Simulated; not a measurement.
# KCl (model cell, started as layered BN type): phonon inputs changed

Aim: a phonon run on KCl (model cell, started as layered BN type) at the usual settings, then tests of other inputs against it.

Calculated with an electronic-structure code; DFT PBEsol, scalar-relativistic, plane waves, PAW.

The structure was built from a prototype and need not be the compound's stable phase.

### Step 1. Set-up

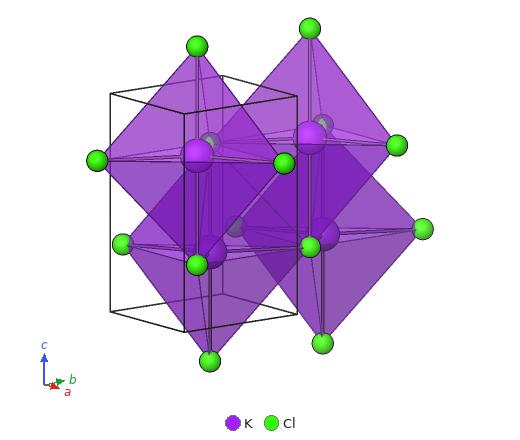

The cell as given, slightly off an axis (potassium purple, chlorine green). 1×2×1 cells are drawn. Some periodic images of atoms are drawn too.

Structure file:

```cif
data_structure
_symmetry_space_group_name_H-M 'P 1'
_symmetry_Int_Tables_number 1
_cell_length_a 5.2996
_cell_length_b 5.2996
_cell_length_c 6.1863
_cell_angle_alpha 90.000
_cell_angle_beta 90.000
_cell_angle_gamma 120.000
_cell_volume 150.47
loop_
_atom_site_label
_atom_site_type_symbol
_atom_site_fract_x
_atom_site_fract_y
_atom_site_fract_z
_atom_site_occupancy
K1 K 0.33333 0.66667 0.25000 1
K2 K 0.66667 0.33333 0.75000 1
Cl3 Cl 0.66667 0.33333 0.25000 1
Cl4 Cl 0.33333 0.66667 0.75000 1
```

### Step 2. Zone-centre response

The cell comes from relaxations at this level that are not shown. The zone centre comes first: it holds the modes that light can see, as far as symmetry allows. The response to a homogeneous field gives the Born charges and the dielectric tensor, and its change with displacement the Raman tensors.

Contents of input.yaml:

```yaml
crystal:
  lattice:
    - [5.2996135067, 0.0, 0.0]
    - [-2.6498067533, 4.589599927, 0.0]
    - [0.0, 0.0, 6.186275813]
  atoms:
    - { symbol: K, position: [0.3333333333, 0.6666666667, 0.25] }
    - { symbol: K, position: [0.6666666667, 0.3333333333, 0.75] }
    - { symbol: Cl, position: [0.6666666667, 0.3333333333, 0.25] }
    - { symbol: Cl, position: [0.3333333333, 0.6666666667, 0.75] }
kpoints:
  mp_grid: { grid: [6, 6, 4] }
hamiltonian:
  xc: pbesol
scf:
  occupations: { method: fixed }
output:
  eigenvalues: true
phonons:
  method: dfpt
  dielectric: true
  rigid_motions: translations
  raman: true
```

Started as:

```sh
> dft run input.yaml --threads 4 --pin off --max-ram 7168MiB --backend cpu --events-out ev --progress --plain --runs-dir out
```

Numbers of over 12 decimals in the logs are rounded to 6 here.

What it wrote:

```text
Engine: dft, x86_64-unknown-linux-gnu
Pseudopotentials: kind: paw
Pseudopotential: K, paw, valence charge 9, recommended cutoff 420 eV (normal), K.paw
Pseudopotential: Cl, paw, valence charge 7, recommended cutoff 420 eV (normal), Cl.paw
Functional definition: PBEsol
  exchange = pbesol_x
  correlation = pbesol_c
Crystal: 4 atoms, lattice volume = 150.469 Å³
Basis set: ecut = 420 eV, 2979 PW (Γ), exchange–correlation on 72×72×96 points (8 copies of the dense FFT grid, shifted against one another)
Bands: 20, of which v1, the nominal top of the filled ones, is band 16 counted from 1 (15 counted from 0)
Symmetry: 24 space group operations
k-points: 47 of 144 (irreducible under 2 space group operations, time reversal used)
Non-local potential: K, projectors of the file, l = 0: 3, l = 1: 2, l = 2: 2
Non-local potential: Cl, projectors of the file, l = 0: 2, l = 1: 2, l = 2: 2
PAW form: soft (Blöchl's): semilocal exchange-correlation on the pseudo side does not see the compensation charge
PAW frozen core: K, regenerated for the run's functional, and the local potential with it (the file was generated under x = pbe(κ = 0.804, μ = 0.219515), c = pbe(β = 0.066725))
PAW frozen core: Cl, regenerated for the run's functional, and the local potential with it (the file was generated under x = pbe(κ = 0.804, μ = 0.219515), c = pbe(β = 0.066725))
PAW one-centre angular grid: K, 110 points (default); XC on 64 Gauss nodes
PAW one-centre angular grid: Cl, 110 points (default); XC on 64 Gauss nodes
Initial density: superposition of atomic densities (neutral atoms: chi_scale 0, normalization atom), corrected by the library's trained network
Initial wavefunctions: pseudopotential atomic-orbital guess
Functional: x = pbesol(κ = 0.804, μ = 0.123457), c = pbesol(β = 0.046)
SCF iter   1: F=—  HF=-5161.284576 eV  |F-HF|=—  |Δ(HF+E_count)|=         —  Δρ=2.59e-3  dr2=1.21e-2  ethr=1.77e-3  ⟨swp⟩=4.9  Hψ=4025  notcnv=0  defer=85
preconditioner: auto → Resta (q_TF=auto, 2.108 Å⁻¹)  ε∞=2.3  [insulator: Δε(μ)=4.710 eV  Ē_g=13.876 eV  n_scr=22 (ndim 8)  ℏωp=16.0 eV  f_vac=0.249  ε∞_Penn≈2.3]
SCF iter   2: F=—  HF=-5161.279735 eV  |F-HF|=—  |Δ(HF+E_count)|=   4.84e-3  Δρ=9.32e-4  dr2=1.09e-3  ethr=3.78e-5  ⟨swp⟩=2.9  Hψ=2009  notcnv=0  defer=94
SCF iter   3: F=—  HF=-5161.279781 eV  |F-HF|=—  |Δ(HF+E_count)|=   4.52e-5  Δρ=2.81e-4  dr2=8.38e-5  ethr=3.42e-6  ⟨swp⟩=2.0  Hψ=1319  notcnv=0  defer=93
SCF iter   4: F=—  HF=-5161.279879 eV  |F-HF|=—  |Δ(HF+E_count)|=   9.86e-5  Δρ=3.93e-5  dr2=3.59e-6  ethr=2.62e-7  ⟨swp⟩=2.1  Hψ=1355  notcnv=0  defer=93
SCF iter   5: F=—  HF=-5161.279883 eV  |F-HF|=—  |Δ(HF+E_count)|=   3.60e-6  Δρ=2.12e-5  dr2=7.99e-7  ethr=1.12e-8  ⟨swp⟩=2.0  Hψ=1772  notcnv=0  defer=57
SCF iter   6: F=—  HF=-5161.279884 eV  |F-HF|=—  |Δ(HF+E_count)|=   1.50e-6  Δρ=6.64e-6  dr2=6.84e-8  ethr=2.50e-9  ⟨swp⟩=3.0  Hψ=1756  notcnv=0  defer=32
SCF iter   7: F=—  HF=-5161.279884 eV  |F-HF|=—  |Δ(HF+E_count)|=   5.64e-8  Δρ=1.02e-6  dr2=1.32e-9  ethr=2.14e-10  ⟨swp⟩=2.1  Hψ=1688  notcnv=0  defer=32
SCF iter   8: F=-5161.279884 eV  HF=-5161.279884 eV  |F-HF|=6.18e-11  |Δ(HF+E_count)|=   2.87e-9  Δρ=1.32e-7  dr2=2.29e-11  ethr=1.00e-12  ⟨swp⟩=10.5  Hψ=6477  notcnv=0
SCF 1 converged in 8 iterations: F = -5161.279884 eV  dr2 = 2.29e-11
  greatest PAW one-centre occupation: 0.987 electrons in one spin orbital (limit 2), on the K atom at site 1 (counted from 0), in its partial waves of l = 0
DFPT response loops at Γ: preconditioner auto → none (the input reference at scf.mixing.eps_inf says where Resta's filter doesn't serve); β = 0.50; Broyden in place of MSR1
── the response to a field inside a basis, on 6×6×4 k-points: an SCF that follows is theirs, and a resumed run solves both again ──
Bands: 17, of which v1, the nominal top of the filled ones, is band 16 counted from 1 (15 counted from 0)
k-points: 24 of 144 (irreducible under 8 space group operations)
Initial density: handed on by an earlier stage of this run
Initial wavefunctions: pseudopotential atomic-orbital guess (no wavefunctions were taken with the density)
Eigensolver: Dense (24 Hₖ)
SCF iter   1: F=—  HF=-5161.276024 eV  |F-HF|=—  |Δ(HF+E_count)|=         —  Δρ=7.63e-5  dr2=1.30e-6  ethr=1.00e-1
preconditioner: auto → Resta (q_TF=auto, 2.108 Å⁻¹)  ε∞=2.6  [insulator: Δε(μ)=5.094 eV  Ē_g=12.756 eV  n_scr=22 (ndim 8)  ℏωp=16.0 eV  f_vac=0.248  ε∞_Penn≈2.6]
SCF iter   2: F=—  HF=-5161.276025 eV  |F-HF|=—  |Δ(HF+E_count)|=   1.54e-6  Δρ=3.90e-5  dr2=3.38e-7  ethr=4.05e-9
SCF iter   3: F=—  HF=-5161.276026 eV  |F-HF|=—  |Δ(HF+E_count)|=   6.34e-7  Δρ=1.43e-6  dr2=1.32e-9  ethr=1.06e-9
SCF iter   4: F=-5161.276026 eV  HF=-5161.276026 eV  |F-HF|=1.29e-10  |Δ(HF+E_count)|=   1.57e-9  Δρ=3.18e-7  dr2=9.62e-11  ethr=4.14e-12
SCF 1 converged in 4 iterations: F = -5161.276026 eV  dr2 = 9.62e-11
DFPT response loops at Γ: mixed as the last ones told, above
DFPT response loops at Γ: mixed as the last ones told, above
DFPT response loops at Γ: mixed as the last ones told, above
SCF converged after 8 iterations
Free energy (F): -5161.279884 eV
Harris-Foulkes:  -5161.279884 eV  (|F-HF|=6.18e-11)
Internal energy: -5161.279884 eV  (E = F + TS)
E sigma→0 (E₀):  -5161.279884 eV
Fermi energy:    -0.373945 eV
--- Per-component energies (eV) ---
  E_band       = -302.252129
  E_kinetic    = 830.808419
  E_local      = -2001.703694  (includes V_loc(G=0)·N_el)
  E_nonlocal   = 84.855812
  E_hartree    = 704.276470
  E_xc         = -479.901792
  E_vxc        = -571.324329  (∫ρ·V_xc dr)
  E_paw        = -2807.287682  (= ΣΔE_a)
  E_vpaw       = -53.441353  (= ΣTr[D̂ρ^β])
  E_aug_tail   = 0.000180  (compensation charges beyond the density's cutoff)
  E_ewald      = -1492.700233
  E_core_change = 0.372635  (= ΣΔE_core)
  E_smearing   = -0.000000  (= −TS)
  E_closure    = 0.000000  (closes the sum)
  Σ components = -5161.279884   (vs F -5161.279884, Δ=0.00e0)
--- Band table (eV; the first three rows and the last of 47) ---
  k-point 0: bands = [... 12 lower, -0.8293, -0.6761, -0.6761, -0.3739, 4.4323, 7.7171, 7.7171, 7.7634]
  k-point 1: bands = [... 12 lower, -0.8168, -0.7094, -0.7094, -0.6513, 4.8339, 6.8923, 8.0991, 8.0991]
  k-point 2: bands = [... 12 lower, -0.7734, -0.7734, -0.7734, -0.7734, 5.7395, 5.7395, 9.0578, 9.0578]
  k-point 46: bands = [... 12 lower, -0.8308, -0.7130, -0.6017, -0.5893, 6.1717, 6.6725, 7.4312, 7.9831]
--- Phonons (Γ-DFPT): 4 representative perturbations + reference, on 47 of 144 k-points (Σ response iterations 12) ---
  k mesh reduced under 2 symmetry operations, with k and −k counted as one. Each operation leaves every solved perturbation unchanged. A smaller set is not considered because the run solves the response to a homogeneous field
  ASR residual: 1.110e-4 → 0.000e0 eV/Å²; symmetrization residual: 4.857e-6 eV/Å²
  ASR residual per site (eV/Å²): 9.10e-5 9.10e-5 1.11e-4 1.11e-4
  Γ frequencies (cm⁻¹): 0.00 0.00 0.00 59.47 59.47 97.89 145.27 145.27 145.97 146.37 146.37 154.91
  ε∞ (high-frequency dielectric tensor):
        2.030468     0.000000     0.000000
        0.000000     2.030468     0.000000
        0.000000     0.000000     2.136103
  ε⁰ (static dielectric tensor: ions relaxed, cell fixed):
        3.741783     0.000000    -0.000000
        0.000000     3.741783     0.000000
       -0.000000     0.000000     4.333707
  ε⁰ − ε∞ (ionic part):
        1.711314     0.000000    -0.000000
        0.000000     1.711314     0.000000
       -0.000000     0.000000     2.197604
  softest optical mode at Γ: 59.47 cm⁻¹; the repairs (sum rule, projections) moved no ω² at Γ by more than (1.14 cm⁻¹)²
  Born effective charges Z* (e; rows j = field, columns β = displacement):
    site 0:
         1.02092    0.00000    0.00000
         0.00000    1.02092    0.00000
         0.00000    0.00000    1.15370
    site 1:
         1.02092    0.00000    0.00000
         0.00000    1.02092    0.00000
         0.00000    0.00000    1.15370
    site 2:
        -1.02092   -0.00000   -0.00000
        -0.00000   -1.02092   -0.00000
         0.00000   -0.00000   -1.15370
    site 3:
        -1.02092   -0.00000    0.00000
        -0.00000   -1.02092   -0.00000
         0.00000   -0.00000   -1.15370
  Z* charge neutrality: 2.130e-5 e pre-enforcement
  k-mesh period / interband length: 24.7 Å / 1.23 Å = 20.07 at k = (0.0000, 0.0000, 0.0000), direct gap 4.806 eV — 14 or more, which is no proof of convergence
  Raman tensors (in the event stream and the table raman_tensors.tsv): an entry may err by 1.6e-3 Å², one of the second-order susceptibility by 1.7e-20 pm/V (basis, points and sum rule); their sum over the sites missed zero by 2.220e-16 Å² ahead of its enforcement
  optical modes at Γ without the LO–TO term, one row a degenerate level:
      ω (cm⁻¹)  modes    IR ((D/Å)²/amu)  static Raman (Å⁴/amu)  depolarisation
         59.47      2             0.0000                 0.0627           0.750
         97.89      1             0.0000                 0.0000               —
        145.27      2             0.0000                 3.9201           0.750
        145.97      1             3.3033                 0.0000               —
        146.37      2             5.1733                 0.0000               —
        154.91      1             0.0000                 0.0000               —
  optical modes at Γ + LO–TO along q̂ = [1.0000, 0.0000, 0.0000]:
      ω (cm⁻¹)  modes    IR ((D/Å)²/amu)  static Raman (Å⁴/amu)  depolarisation
         59.47      2             0.0000                 0.0627           0.750
         97.89      1             0.0000                 0.0000               —
        145.27      2             0.0000                 3.9201           0.750
        145.97      1             3.3033                 0.0000               —
        146.37      1             2.5866                 0.0000               —
        154.91      1             0.0000                 0.0000               —
        198.70      1             2.5866                 0.0000               —
  optical modes at Γ + LO–TO along q̂ = [0.0000, 1.0000, 0.0000]:
      ω (cm⁻¹)  modes    IR ((D/Å)²/amu)  static Raman (Å⁴/amu)  depolarisation
         59.47      2             0.0000                 0.0627           0.750
         97.89      1             0.0000                 0.0000               —
        145.27      2             0.0000                 3.9201           0.750
        145.97      1             3.3033                 0.0000               —
        146.37      1             2.5866                 0.0000               —
        154.91      1             0.0000                 0.0000               —
        198.70      1             2.5866                 0.0000               —
  optical modes at Γ + LO–TO along q̂ = [0.0000, 0.0000, 1.0000]:
      ω (cm⁻¹)  modes    IR ((D/Å)²/amu)  static Raman (Å⁴/amu)  depolarisation
         59.47      2             0.0000                 0.0627           0.750
         97.89      1             0.0000                 0.0000               —
        145.27      2             0.0000                 3.9201           0.750
        146.37      2             5.1733                 0.0000               —
        154.91      1             0.0000                 0.0000               —
        207.91      1             3.3033                 0.0000               —
```

Elapsed: 75 s, on 4 threads of Intel Xeon Platinum 8488C (Sapphire Rapids), shared host; peak memory 1.4 GiB.

The column dr2 measures how far the density is from self-consistency, as an energy; F and HF (Harris–Foulkes) agree once it is small.

This step gave:

- gap on the k-mesh: 4.806 eV
- volume per atom: 37.62 Å³
- sum-rule residual before enforcement: 1.11e-4 eV/Å²
- miss of the charge sum rule: 2.13e-5 e
- point group: 6/mmm
- highest optical mode at the zone centre (no LO-TO term): 154.9 cm⁻¹
- lowest optical zone-centre mode: 59.47 cm⁻¹
- mean high-frequency dielectric constant: 2.066
- largest Born charge (third of the trace): 1.065 e
- mean static dielectric constant: 3.939
- top of the zone-centre spectrum with the field: 207.9 cm⁻¹

Without the LO-TO term. Patterns of degenerate modes are one choice out of their space. The modes at Γ (shares of kinetic energy by element, %):

| mode | frequency (cm⁻¹) | symmetry | K % | Cl % |
| --- | --- | --- | --- | --- |
| 1 | 0.0 | acoustic | 52 | 48 |
| 2 | 0.0 | acoustic | 52 | 48 |
| 3 | 0.0 | acoustic | 52 | 48 |
| 4 | 59.5 | E2g | 52 | 48 |
| 5 | 59.5 | E2g | 52 | 48 |
| 6 | 97.9 | B1g | 54 | 46 |
| 7 | 145.3 | E2g | 48 | 52 |
| 8 | 145.3 | E2g | 48 | 52 |
| 9 | 146.0 | A2u | 48 | 52 |
| 10 | 146.4 | E1u | 48 | 52 |
| 11 | 146.4 | E1u | 48 | 52 |
| 12 | 154.9 | B1g | 46 | 54 |

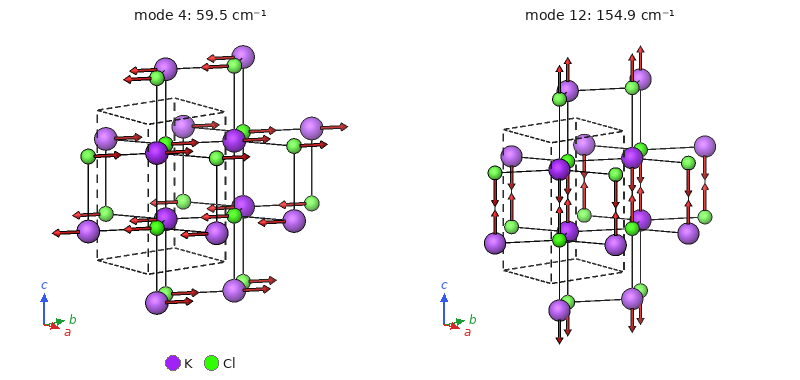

Displacement patterns of modes 4 and 12 at Γ; arrows are exaggerated. 1×2×1 cells are drawn. Some periodic images of atoms are drawn too.

Before it was imposed, the acoustic sum rule was missed by 1.1e-4 eV/Å² and the charge sum rule by 2.1e-5 e. Small misses are needed for a sound result but don't prove that mesh and cutoff are converged. The lowest optical mode is real, 59.5 cm⁻¹.

### Step 3. The dispersion

The mesh has a single point along some directions, so zone-edge points there are not solved. Linear response on a 2×2×1 q mesh gives force constants as far as a supercell of that size would, and the tensors from the zone-centre run are typed in so that the long-range dipole term is interpolated apart.

input.yaml, the sections that differ from step 2:

```yaml
phonons:
  method: dfpt
  qmesh: [2, 2, 1]
  temperatures: { t_max: 1000, t_step: 50 }
  qpath:
    path:
      - [[0.0, 0.0, 0.0], [0.5, 0.0, 0.0], [0.33333333, 0.33333333, 0.0], [0.0, 0.0, 0.0], [0.0, 0.0, 0.5], [0.5, 0.0, 0.5], [0.33333333, 0.33333333, 0.5], [0.0, 0.0, 0.5]]
      - [[0.5, 0.0, 0.5], [0.5, 0.0, 0.0]]
      - [[0.33333333, 0.33333333, 0.5], [0.33333333, 0.33333333, 0.0]]
    npoints: 10
  non_analytic_term:
    high_frequency_dielectric_tensor: [[2.0305, 0.0, 0.0], [0.0, 2.0305, 0.0], [0.0, 0.0, 2.1361]]
    born_effective_charges:
      - { species: K, tensor: [[1.0209, 0.0, 0.0], [0.0, 1.0209, 0.0], [0.0, 0.0, 1.1537]] }
      - { species: K, tensor: [[1.0209, 0.0, 0.0], [0.0, 1.0209, 0.0], [0.0, 0.0, 1.1537]] }
      - { species: Cl, tensor: [[-1.0209, 0.0, 0.0], [0.0, -1.0209, 0.0], [0.0, 0.0, -1.1537]] }
      - { species: Cl, tensor: [[-1.0209, 0.0, 0.0], [0.0, -1.0209, 0.0], [0.0, 0.0, -1.1537]] }
    source: "zone-centre run at this cell"
# crystal, kpoints, hamiltonian, scf, output: as in step 2
```

What it wrote:

```text
Warning: phonons: the dynamical matrix that this run interpolates holds no multipole term above the dipole-dipole one, and a site of this crystal is no centre of inversion, so its interpolated transverse optical and acoustic branches and sound speeds can stay off near Gamma, and the density of states and the thermodynamics with them. What a run solves at a wave vector of phonons.qpoints, Gamma apart, where the deck admits one, is free of this, and under fd what a larger phonons.supercell samples
[...]
Crystal: 4 atoms, lattice volume = 150.469 Å³
Basis set: ecut = 420 eV, 2979 PW (Γ), exchange–correlation on 72×72×96 points (8 copies of the dense FFT grid, shifted against one another)
Bands: 20, of which v1, the nominal top of the filled ones, is band 16 counted from 1 (15 counted from 0)
Symmetry: 24 space group operations
k-points: 21 of 144
[...]
SCF iter   1: F=—  HF=-5161.284415 eV  |F-HF|=—  |Δ(HF+E_count)|=         —  Δρ=2.59e-3  dr2=1.21e-2  ethr=1.77e-3  ⟨swp⟩=4.9  Hψ=1822  notcnv=0  defer=37
[...]
SCF iter   9: F=-5161.279884 eV  HF=-5161.279884 eV  |F-HF|=9.09e-13  |Δ(HF+E_count)|=  5.64e-11  Δρ=1.16e-8  dr2=2.87e-13  ethr=1.00e-12  ⟨swp⟩=8.9  Hψ=2570  notcnv=0
SCF 1 converged in 9 iterations: F = -5161.279884 eV  dr2 = 2.87e-13
[...]
NSCF: frozen V_eff on 21 k-points
[...]
DFPT response loops at q = (0, 0, 0) (fractional): preconditioner auto → none (the input reference at scf.mixing.eps_inf says where Resta's filter doesn't serve); β = 0.50; Broyden in place of MSR1
[...]
SCF converged after 9 iterations
Free energy (F): -5161.279884 eV
[...]
Internal energy: -5161.279884 eV  (E = F + TS)
E sigma→0 (E₀):  -5161.279884 eV
Fermi energy:    -0.373944 eV
[...]
--- Band table (eV; the first three rows and the last of 21) ---
  k-point 0: bands = [... 12 lower, -0.8293, -0.6761, -0.6761, -0.3739, 4.4323, 7.7171, 7.7171, 7.7634]
  k-point 1: bands = [... 12 lower, -0.8168, -0.7094, -0.7094, -0.6513, 4.8339, 6.8923, 8.0991, 8.0991]
  k-point 2: bands = [... 12 lower, -0.7734, -0.7734, -0.7734, -0.7734, 5.7395, 5.7395, 9.0578, 9.0578]
  k-point 20: bands = [... 12 lower, -0.7446, -0.7446, -0.6379, -0.6379, 6.4792, 6.4792, 8.3010, 8.3010]
--- Phonons (Γ-DFPT): 4 representative perturbations + reference (Σ response iterations 12) ---
  ASR residual: 5.330e-6 → 0.000e0 eV/Å²; symmetrization residual: 1.911e-6 eV/Å²
  ASR residual per site (eV/Å²): 5.21e-6 5.21e-6 5.33e-6 5.33e-6
[...]
--- Phonons (arbitrary-q DFPT): 2 irreducible q on the 2×2×1 mesh ---
  q = [0.0000, 0.0000, 0.0000] (star 1, of the zone-centre solve; hermiticity 2.01e-6, symmetrization 9.96e-11): 0.00 0.00 0.00 59.46 59.46 97.89 145.27 145.27 145.97 146.37 146.37 154.91
  q = [0.0000, -0.5000, 0.0000] (star 3, 6 solved perturbations on 39 of 144 k-point pairs; hermiticity 4.02e-5, symmetrization 2.45e-5): 19.07 53.36 75.10 75.49 97.50 123.85 140.80 143.00 144.42 145.47 149.00 151.99
  sum rule: each row above includes the acoustic sum rule's correction from the zone centre's row sums; it moved no ω² by more than (0.20 cm⁻¹)²
  mesh force constants: q→R imaginary residual 1.36e-17; ASR residual 5.330e-6 → 0.000e0 eV/Å²; symmetrization residual 2.442e-15 eV/Å²
  interpolated dispersion: 94 rows × 12 modes
  density of states and harmonic sums: on the 14×14×10 q-mesh, interpolated from the force constants of a 2×2×1 supercell (with the dipole–dipole term of supplied tensors)
  largest difference from the sums on the solved wave vectors: F 1.21e-1 eV, S 1.86e-4 and C_V 6.44e-5 eV/K
  zero-point energy: 0.082432 eV/cell   skipped modes (ω ≤ 0): 3   left out of the sums: 1.28e-4 of the cell's modes: C_V's classical limit lies that fraction below 3 k_B per atom; for a crystal, a wire or a layer, F and S can be off by more, and a phonons.interpolated_qmesh denser along its periods is the remedy for the sampling
```

It took 19 s on 4 threads; peak memory 0.8 GiB; 71 s of CPU time.

This step gave:

| Property | Result |
| --- | --- |
| sum-rule residual before enforcement | 5.33e-6 eV/Å² |
| lowest optical zone-centre mode | 59.46 cm⁻¹ |
| lowest mode on the q mesh (acoustic modes at Γ apart) | 19.07 cm⁻¹ |
| highest frequency at a solved wavevector (no LO-TO term at Γ) | 154.9 cm⁻¹ |

Frequencies (cm⁻¹) solved at each irreducible wavevector; negative means imaginary. Frequencies by wavevector, by row:

| q in reciprocal lattice units | star | mode 1 | mode 2 | mode 3 | mode 4 | mode 10 | mode 11 | mode 12 |
| --- | --- | --- | --- | --- | --- | --- | --- | --- |
| 0 0 0 | 1 | 0 | 0 | 0 | 59.5 | 146.4 | 146.4 | 154.9 |
| 0 -0.5 0 | 3 | 19.1 | 53.4 | 75.1 | 75.5 | 145.5 | 149 | 152 |

Symmetry leaves 2 wavevectors to solve. The lowest mode among them, the acoustic zeros apart, lies at q = (0, -0.5, 0) and is real, 19.1 cm⁻¹.

(Part 1 of 2 ends here.)

[Logs are printed without paths, hosts, clocks, repeated set-up lines and the standing remarks that a program may print on its own settings, such as how far it seeks lower states.]

[Hosts, paths, dates, database ids (printed as entryN), source tags and the programs' standing remarks are cut or masked in the printed files.]
